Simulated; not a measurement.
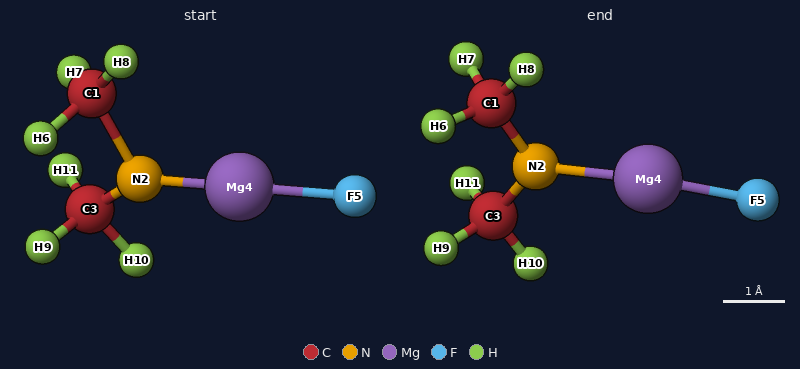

The structure of C2H6FMgN (charge −1, multiplicity 2) before (left) and after (right) a relaxation, at one scale.

Style: ball-and-stick. Shown from a free direction.

These are results of UKS HSE06/def2-mTZVP, not measurements.

The input:
```yaml
crystal:
  periodic: [false, false, false]
  atoms:
    - {symbol: C, position_ang: [-1.050964, -0.733516, 0.640555]}
    - {symbol: N, position_ang: [0.199173, 0.197186, -0.070033]}
    - {symbol: C, position_ang: [1.240493, -0.418467, 0.269476]}
    - {symbol: Mg, position_ang: [-0.342305, 1.433131, -1.147234]}
    - {symbol: F, position_ang: [-0.836068, 2.730908, -2.515922]}
    - {symbol: H, position_ang: [-0.602318, -0.397843, 1.764531]}
    - {symbol: H, position_ang: [-0.942591, -1.429405, 0.531232]}
    - {symbol: H, position_ang: [-2.136495, -0.205688, 0.676480]}
    - {symbol: H, position_ang: [1.540104, -0.081091, 1.357239]}
    - {symbol: H, position_ang: [1.986286, 0.222485, -0.460596]}
    - {symbol: H, position_ang: [1.299694, -1.517568, 0.049289]}
basis:
  gaussian: {orbitals: def2-mTZVP}
total_charge: -1
magnetization: {spin_polarized: true, initial_magnetization: 1}
hamiltonian: {xc: {name: HSE06}}
relax: {f_tol: 0.001, max_steps: 3}
output: {forces: true}
```

Launched with:
```bash
dft run in.yaml --threads 4 --pin off --events-out ev --progress --plain --max-ram 10444MiB
```

Question: What changed between the two?

Answer: The relaxation stopped without meeting its thresholds, so the last structure isn't shown to be converged. The input was poor on purpose: steps. After 2 geometry steps the energy has fallen by 880.8 kJ/mol. Largest force component: 48 eV/Å at the start, 1.3 eV/Å at the end. Mg4 moves most after the best rigid fit: 0.33 Å. Largest moves by element: Mg 0.33 Å, H 0.27 Å, C 0.22 Å, N 0.22 Å, F 0.13 Å. Near-neighbour distances that change, for instance: C1–H7 0.713 → 1.109 Å, C1–N2 1.713 → 1.437 Å, N2–Mg4 1.727 → 2.001 Å, N2–C3 1.256 → 1.403 Å. Among the angles between lasting bonds that change: N2–C1–H6 88.0° → 113.0°, N2–C3–H10 95.0° → 113.2°, H7–C1–H8 124.6° → 107.1°. The run took 8.5 s on 4 threads of Intel Xeon Platinum 8488C, on a shared host.

Limits of the set-up: the basis has no diffuse functions, which an anion needs.
